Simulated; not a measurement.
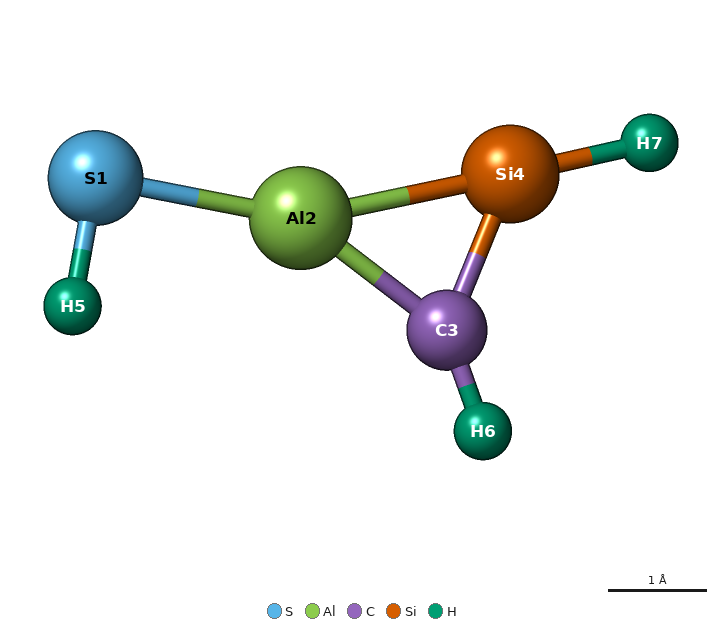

Computed geometry: PBE-D4/def2-SVP optimisation. No frequency run is at hand to confirm it as a minimum.

How are the neighbours of atom 1 arranged?

Answer. S1 has 2 neighbours (Al2 at 2.20, H5 at 1.37 Å); the arrangement is bent.

Describe the coordination of atom 4.

Answer. Si4 has 3 neighbours (Al2 at 2.28, C3 at 1.78, H7 at 1.52 Å); the arrangement is T-shaped.

What is the dihedral angle S1–Al2–C3–Si4?

Answer. 180° in size, that is anti.

Time and hardware: the calculation behind this (7 atoms in its input) took 17 s of wall time on 2 threads of Arm Neoverse V2. The host was shared, and the program was a development build.
